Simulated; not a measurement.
Geometry relaxation of AlNH$_{4}$O$_{2}$ (charge −1) (part 1 of 2)

- system: AlNH$_{4}$O$_{2}$, charge −1, multiplicity 2
- method: B3LYP/def2-SVP, UKS

The geometry comes from this level: PBE0-D4/def2-TZVP. Figures and captions count atoms from 1; the log counts them from 0 in places.

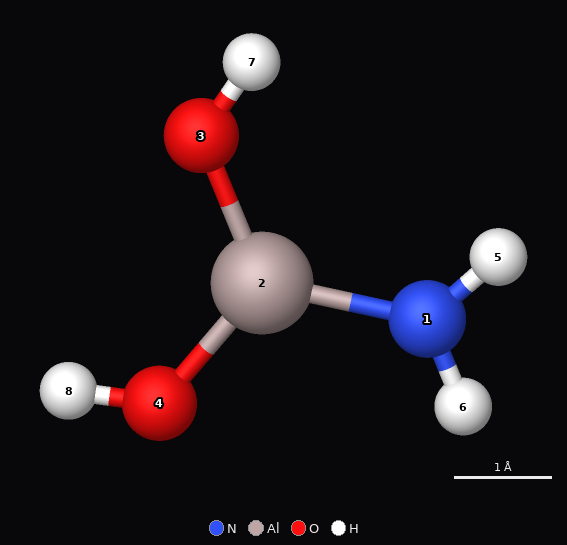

*The input geometry (ball-and-stick view, seen at a tilt; atoms are numbered from 1 in the order of the input). Sticks mark near contacts.*

Input file:
```yaml
basis:
  gaussian: {orbitals: def2-SVP}
crystal:
  periodic: [false, false, false]
  atoms:
    - {symbol: N, position_ang: [-0.453400, 1.370900, 0.159000]}
    - {symbol: Al, position_ang: [0.021900, -0.314300, -0.015200]}
    - {symbol: O, position_ang: [1.569400, -0.806100, -0.500900]}
    - {symbol: O, position_ang: [-1.140100, -1.496100, 0.324200]}
    - {symbol: H, position_ang: [0.132800, 2.170000, -0.009000]}
    - {symbol: H, position_ang: [-1.372600, 1.662000, 0.447700]}
    - {symbol: H, position_ang: [2.287000, -0.213800, -0.712700]}
    - {symbol: H, position_ang: [-0.952800, -2.429800, 0.251200]}
total_charge: -1
magnetization: {spin_polarized: true, initial_magnetization: 1}
hamiltonian: {xc: {name: B3LYP}}
relax: {}
```

Machine: 1 thread of Arm Neoverse V1, 24 GiB of memory available, shared host.

Launch command:
```bash
dft run input.yaml --threads 1 --pin off --max-ram 3480MiB --events-out events.jsonl --progress --plain --runs-dir runs
```

Log:
```
The last accepted step is kept in runs//last_step.txt (removed where the run ends without a failure and the disk answers)
Functional definition: B3LYP
  name "B3LYP"
  parameter a0 = 0.2
  parameter ax = 0.72
  parameter ac = 0.81
  exchange = (1 - a0 - ax)*slater_x + ax*b88_x + a0*exact_x
  correlation = (1 - ac)*vwn_rpa_c + ac*lyp_c
820 factors; integrals over basis functions are off by at most 4.1e-4 eV
mean field evaluation 1: about -12235.7682 eV, gradient 4.2e1 eV
mean field evaluation 2: about -12224.6250 eV, gradient 6.6e1 eV
mean field evaluation 4: about -12242.3996 eV, gradient 2.9e0 eV
mean field evaluation 8: about -12242.4517 eV, gradient 7.7e-2 eV
mean field evaluation 16: about -12242.4518 eV, gradient 7.6e-5 eV
mean field -12242.45179932 eV, -449.9018053931 hartree, gradient 7.6e-5 eV, S^2 0.751221; 0 other end points of the search recorded, 0 dependent functions left out
the calculation of the forces begins
reference -12242.45206366 eV, -449.9018151074 hartree; 21, 20 occupied and 59, 60 virtual orbitals, 820 factors
relax step   1: F+E_penalty+E_count = -12242.45179932 eV  Δ(F+E_penalty+E_count) = +0.000e0 eV  max|allowed force component| = 1.328e0 eV/Å  Δτ_max = 0.0000 Å  (28 SCF iters, accepted)
these checks for a lower state are left out or cut short: starts, cluster_reference, orbital_swaps, neighbouring_geometries, increment
820 factors; integrals over basis functions are off by at most 4.4e-4 eV
mean field -12242.54705270 eV, -449.9053058902 hartree, gradient 2.6e-5 eV, S^2 0.751294; 0 other end points of the search recorded, 0 dependent functions left out
[... from here on the field's lines of each further geometry are left out, up to the last ...]
relax step   2: F+E_penalty+E_count = -12242.54705270 eV  Δ(F+E_penalty+E_count) = -9.525e-2 eV  max|allowed force component| = 8.883e-1 eV/Å  Δτ_max = 0.0314 Å  (32 SCF iters, accepted)
relax step   3: F+E_penalty+E_count = -12242.61475975 eV  Δ(F+E_penalty+E_count) = -6.771e-2 eV  max|allowed force component| = 2.423e-1 eV/Å  Δτ_max = 0.0628 Å  (32 SCF iters, accepted)
relax step   4: F+E_penalty+E_count = -12242.74946901 eV  Δ(F+E_penalty+E_count) = -1.347e-1 eV  max|allowed force component| = 1.043e0 eV/Å  Δτ_max = 0.2000 Å  (34 SCF iters, accepted)
relax step   5: F+E_penalty+E_count = -12243.08728385 eV  Δ(F+E_penalty+E_count) = -3.378e-1 eV  max|allowed force component| = 8.333e-1 eV/Å  Δτ_max = 0.1948 Å  (34 SCF iters, accepted)
relax step   6: F+E_penalty+E_count = -12243.16660853 eV  Δ(F+E_penalty+E_count) = -7.932e-2 eV  max|allowed force component| = 1.166e0 eV/Å  Δτ_max = 0.1972 Å  (32 SCF iters, accepted)
relax step   7: F+E_penalty+E_count = -12243.25713841 eV  Δ(F+E_penalty+E_count) = -9.053e-2 eV  max|allowed force component| = 2.620e-1 eV/Å  Δτ_max = 0.2000 Å  (31 SCF iters, accepted)
relax step   8: F+E_penalty+E_count = -12243.31518619 eV  Δ(F+E_penalty+E_count) = -5.805e-2 eV  max|allowed force component| = 4.068e-1 eV/Å  Δτ_max = 0.1333 Å  (31 SCF iters, accepted)
relax step   9: F+E_penalty+E_count = -12243.31088959 eV  Δ(F+E_penalty+E_count) = +4.297e-3 eV  max|allowed force component| = 1.255e0 eV/Å  Δτ_max = 0.1148 Å  (30 SCF iters, rejected (line search))
relax step  10: F+E_penalty+E_count = -12243.33590670 eV  Δ(F+E_penalty+E_count) = -2.072e-2 eV  max|allowed force component| = 3.251e-1 eV/Å  Δτ_max = 0.0560 Å  (29 SCF iters, accepted)
relax step  11: F+E_penalty+E_count = -12243.34872862 eV  Δ(F+E_penalty+E_count) = -1.282e-2 eV  max|allowed force component| = 1.970e-1 eV/Å  Δτ_max = 0.1000 Å  (30 SCF iters, accepted)
relax step  12: F+E_penalty+E_count = -12243.35038667 eV  Δ(F+E_penalty+E_count) = -1.658e-3 eV  max|allowed force component| = 4.533e-1 eV/Å  Δτ_max = 0.0908 Å  (30 SCF iters, accepted)
relax step  13: F+E_penalty+E_count = -12243.34512303 eV  Δ(F+E_penalty+E_count) = +5.264e-3 eV  max|allowed force component| = 2.906e-1 eV/Å  Δτ_max = 0.2000 Å  (32 SCF iters, rejected (line search))
relax step  14: F+E_penalty+E_count = -12243.35580733 eV  Δ(F+E_penalty+E_count) = -5.421e-3 eV  max|allowed force component| = 1.117e-1 eV/Å  Δτ_max = 0.1000 Å  (30 SCF iters, accepted)
relax step  15: F+E_penalty+E_count = -12243.35819767 eV  Δ(F+E_penalty+E_count) = -2.390e-3 eV  max|allowed force component| = 7.136e-2 eV/Å  Δτ_max = 0.0535 Å  (29 SCF iters, accepted)
relax step  16: F+E_penalty+E_count = -12243.35924698 eV  Δ(F+E_penalty+E_count) = -1.049e-3 eV  max|allowed force component| = 1.834e-1 eV/Å  Δτ_max = 0.0543 Å  (30 SCF iters, accepted)
relax step  17: F+E_penalty+E_count = -12243.36064529 eV  Δ(F+E_penalty+E_count) = -1.398e-3 eV  max|allowed force component| = 8.940e-2 eV/Å  Δτ_max = 0.0220 Å  (28 SCF iters, accepted)
relax step  18: F+E_penalty+E_count = -12243.36846058 eV  Δ(F+E_penalty+E_count) = -7.815e-3 eV  max|allowed force component| = 6.673e-2 eV/Å  Δτ_max = 0.1299 Å  (31 SCF iters, accepted)
relax step  19: F+E_penalty+E_count = -12243.22377268 eV  Δ(F+E_penalty+E_count) = +1.447e-1 eV  max|allowed force component| = 1.669e0 eV/Å  Δτ_max = 0.1951 Å  (33 SCF iters, rejected (line search))
relax step  20: F+E_penalty+E_count = -12243.37393389 eV  Δ(F+E_penalty+E_count) = -5.473e-3 eV  max|allowed force component| = 1.883e-1 eV/Å  Δτ_max = 0.0974 Å  (30 SCF iters, accepted)
relax step  21: F+E_penalty+E_count = -12243.36900376 eV  Δ(F+E_penalty+E_count) = +4.930e-3 eV  max|allowed force component| = 8.144e-1 eV/Å  Δτ_max = 0.0746 Å  (30 SCF iters, rejected (line search))
relax step  22: F+E_penalty+E_count = -12243.37852772 eV  Δ(F+E_penalty+E_count) = -4.594e-3 eV  max|allowed force component| = 1.285e-1 eV/Å  Δτ_max = 0.0373 Å  (30 SCF iters, accepted)
relax step  23: F+E_penalty+E_count = -12243.38135808 eV  Δ(F+E_penalty+E_count) = -2.830e-3 eV  max|allowed force component| = 6.076e-2 eV/Å  Δτ_max = 0.0500 Å  (29 SCF iters, accepted)
relax step  24: F+E_penalty+E_count = -12243.38139029 eV  Δ(F+E_penalty+E_count) = -3.222e-5 eV  max|allowed force component| = 6.373e-2 eV/Å  Δτ_max = 0.0750 Å  (29 SCF iters, accepted)
relax step  25: F+E_penalty+E_count = -12243.38091307 eV  Δ(F+E_penalty+E_count) = +4.772e-4 eV  max|allowed force component| = 1.323e-1 eV/Å  Δτ_max = 0.0295 Å  (27 SCF iters, rejected (line search))
relax step  26: F+E_penalty+E_count = -12243.38280702 eV  Δ(F+E_penalty+E_count) = -1.417e-3 eV  max|allowed force component| = 2.243e-2 eV/Å  Δτ_max = 0.0148 Å  (27 SCF iters, accepted)
the calculation of the forces begins
reference -12243.38324172 eV, -449.9360352701 hartree; 21, 20 occupied and 59, 60 virtual orbitals, 820 factors
relax step  27: F+E_penalty+E_count = -12243.38299277 eV  Δ(F+E_penalty+E_count) = -1.857e-4 eV  max|allowed force component| = 5.938e-3 eV/Å  Δτ_max = 0.0111 Å  (27 SCF iters, accepted)
820 factors; integrals over basis functions are off by at most 4.1e-4 eV
mean field evaluation 192: about -12243.3830 eV, gradient 8.7e-5 eV
```

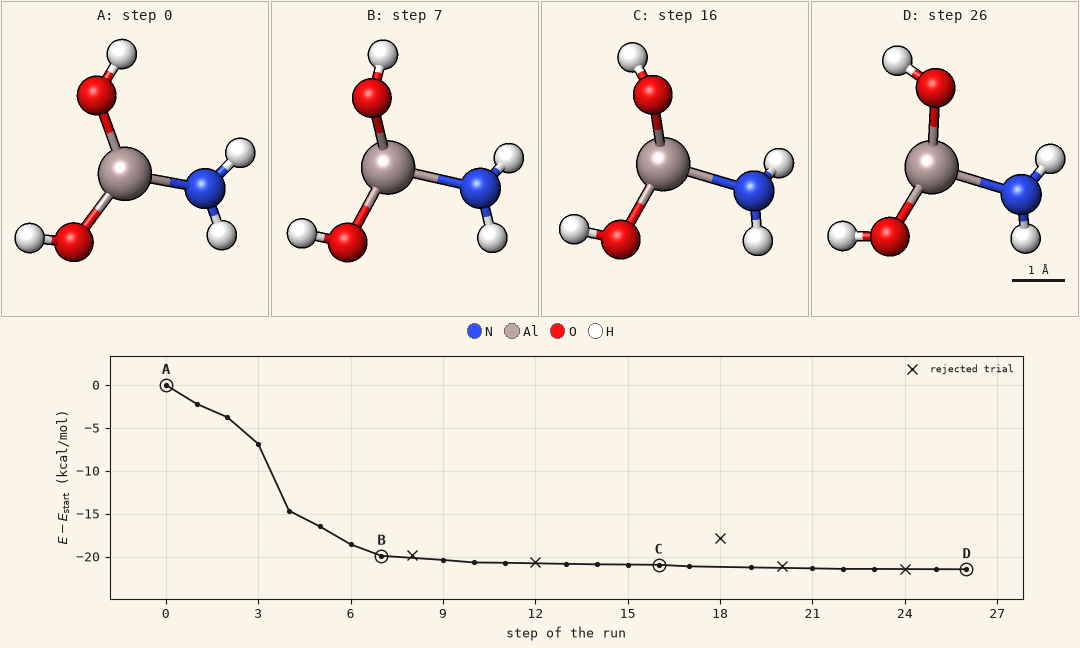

*Frames of the relaxation (ball-and-stick view, seen at a tilt) above the curves, on which the letters mark them (the first geometry is step 0 here and step 1 in the log).*

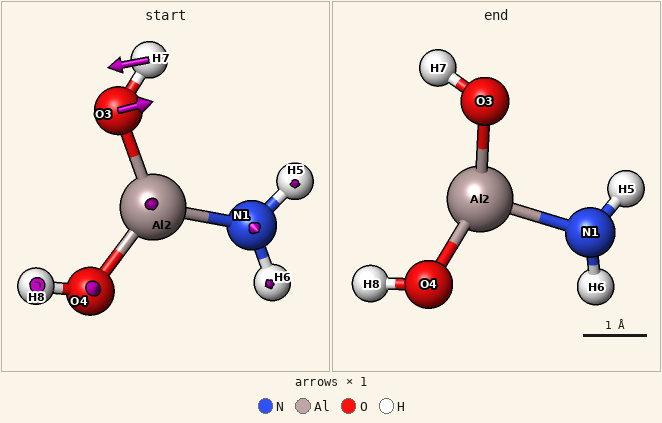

*Before (left) and after (right) the relaxation, at one scale (ball-and-stick view, seen at a tilt). The pink arrows give the displacements, at true length.*

The largest move after the best rigid fit is that of H7, 0.69 Å. Largest moves by element: H 0.69 Å, O 0.62 Å, Al 0.26 Å, N 0.25 Å. Distances before and after: N1–Al2 1.760 → 1.862 Å, Al2–O3 1.695 → 1.787 Å, N1–H5 1.005 → 1.022 Å, O3–H7 0.954 → 0.965 Å. Among the angles that change: Al2–O3–H7 124.8° → 107.3°, N1–Al2–O3 123.6° → 107.3°, Al2–O4–H8 122.2° → 107.4°. Over 26 geometry steps the energy falls by 21.5 kcal/mol. Largest force component: 1.3 eV/Å at the start, 0.0059 eV/Å at the end. The line search rejected the trial steps at points 8, 12, 18, 20, 24 (counted from 0) and went back. (Atoms are counted from 1 in the order of the input.)

```
mean field -12243.38299277 eV, -449.9360261211 hartree, gradient 8.7e-5 eV, S^2 0.751331; 1 other end points of the search recorded, 0 dependent functions left out
the calculation of the forces begins
reference -12243.38324172 eV, -449.9360352701 hartree; 21, 20 occupied and 59, 60 virtual orbitals, 820 factors
Total energy: -12243.38324172 eV, -449.9360352701 hartree
Atom 0 at    -0.614159     1.394012    -0.043468 Å, force    -0.000424     0.000588    -0.000328 eV/Å
Atom 1 at     0.188360    -0.270014     0.189699 Å, force    -0.000802     0.005938     0.002465 eV/Å
Atom 2 at     1.585281    -0.345785    -0.921893 Å, force     0.003991    -0.000446    -0.002976 eV/Å
Atom 3 at    -1.085887    -1.505080    -0.014851 Å, force    -0.002807    -0.004151    -0.001219 eV/Å
Atom 4 at     0.018272     2.188684     0.068350 Å, force     0.001240    -0.001133     0.000988 eV/Å
Atom 5 at    -1.407066     1.574228     0.575209 Å, force    -0.000373    -0.001815    -0.000057 eV/Å
Atom 6 at     2.277589    -0.851154    -0.478391 Å, force    -0.002865    -0.001189     0.000712 eV/Å
Atom 7 at    -0.870190    -2.242091     0.569645 Å, force     0.002040     0.002209     0.000414 eV/Å
Dipole moment:     0.088661    -0.014910     0.220418 e Å
```

Trajectory as extended XYZ (Å, eV, eV/Å), 27 frames, from step=1 to step=27:
```
8
Properties=species:S:1:pos:R:3:forces:R:3 step=1 energy=-12242.45180
N    -0.4534    1.3709    0.1590   -0.2399   0.2448   0.0780
Al    0.0219   -0.3143   -0.0152    0.4119   0.1517  -0.1246
O     1.5694   -0.8061   -0.5009    0.5364  -1.1947  -0.1852
O    -1.1401   -1.4961    0.3242   -1.3278  -0.1613   0.4072
H     0.1328    2.1700   -0.0090    0.5106   0.5946  -0.1480
H    -1.3726    1.6620    0.4477   -0.7264   0.2408   0.2283
H     2.2870   -0.2138   -0.7127    0.5269   0.7110  -0.1510
H    -0.9528   -2.4298    0.2512    0.3083  -0.5869  -0.1047
8
Properties=species:S:1:pos:R:3:forces:R:3 step=2 energy=-12242.54705
N    -0.4616    1.3832    0.1617   -0.2473   0.3398   0.0818
Al    0.0299   -0.3209   -0.0178    0.3413   0.1736  -0.1024
O     1.5924   -0.8262   -0.5083    0.5498  -0.6984  -0.1812
O    -1.1576   -1.5041    0.3295   -0.8883  -0.2628   0.2698
H     0.1329    2.1923   -0.0086    0.1451   0.1412  -0.0425
H    -1.3935    1.6764    0.4543   -0.1864   0.0832   0.0589
H     2.3095   -0.2130   -0.7196    0.0560   0.3466  -0.0116
H    -0.9597   -2.4449    0.2531    0.2298  -0.1232  -0.0729
8
Properties=species:S:1:pos:R:3:forces:R:3 step=3 energy=-12242.61476
N    -0.4759    1.3978    0.1664   -0.1012   0.0559   0.0317
Al    0.0505   -0.3310   -0.0242    0.2010   0.1168  -0.0589
O     1.6368   -0.8683   -0.5228    0.1833  -0.2048  -0.0604
O    -1.1916   -1.5066    0.3399   -0.2307  -0.0435   0.0701
H     0.1218    2.2142   -0.0048   -0.0764  -0.1221   0.0216
H    -1.4161    1.6899    0.4615    0.1190  -0.0202  -0.0371
H     2.3283   -0.2075   -0.7254   -0.2423   0.0615   0.0758
H    -0.9616   -2.4458    0.2537    0.1473   0.1564  -0.0429
8
Properties=species:S:1:pos:R:3:forces:R:3 step=4 energy=-12242.74947
N    -0.4772    1.3897    0.2199   -0.0099   0.3494  -0.4147
Al    0.1557   -0.3289    0.1459    0.1871   0.0474   1.0426
O     1.6597   -0.9774   -0.5320   -0.0606   0.4482  -0.5469
O    -1.2073   -1.4471    0.3557    0.3343  -0.4910  -0.5064
H     0.0655    2.2173   -0.0703   -0.2074  -0.3352   0.1779
H    -1.4475    1.6647    0.4344    0.2416  -0.1415  -0.1319
H     2.2540   -0.2182   -0.7495   -0.2979  -0.4107   0.1807
H    -0.9107   -2.3574    0.1402   -0.1872   0.5334   0.1987
8
Properties=species:S:1:pos:R:3:forces:R:3 step=5 energy=-12243.08728
N    -0.4705    1.3806    0.1994   -0.0385   0.1647  -0.4047
Al    0.2004   -0.3245    0.3355    0.1499  -0.3026   0.8333
O     1.5852   -0.9461   -0.6103    0.0487   0.6324  -0.4514
O    -1.1909   -1.4371    0.2933    0.0971  -0.1568  -0.2630
H     0.0693    2.2011   -0.0756   -0.0587  -0.0152   0.1155
H    -1.4395    1.6462    0.3941    0.1588  -0.0918  -0.0845
H     2.2403   -0.2265   -0.7359   -0.3366  -0.4522   0.1585
H    -0.9020   -2.3510    0.1440   -0.0205   0.2216   0.0962
8
Properties=species:S:1:pos:R:3:forces:R:3 step=6 energy=-12243.16661
N    -0.4588    1.3534    0.1176    0.2310  -0.2414  -0.0397
Al    0.2281   -0.3394    0.5302   -0.0577  -0.2214  -1.1658
O     1.4777   -0.8565   -0.7160    0.2123   0.6770   0.5721
O    -1.1722   -1.4348    0.2355    0.0818   0.2537   0.3207
H     0.0858    2.1944   -0.0543    0.0645   0.0370   0.1241
H    -1.4079    1.6194    0.3592   -0.1477   0.0399   0.1031
H     2.2394   -0.2389   -0.6951   -0.5012  -0.4527   0.0525
H    -0.9000   -2.3549    0.1673    0.1171  -0.0920   0.0330
```

Run time: the run behind this (8 atoms in its input) took 2 min (wall time) on one thread of Arm Neoverse V1. The machine was shared, so the time is rough. The program was a development build.
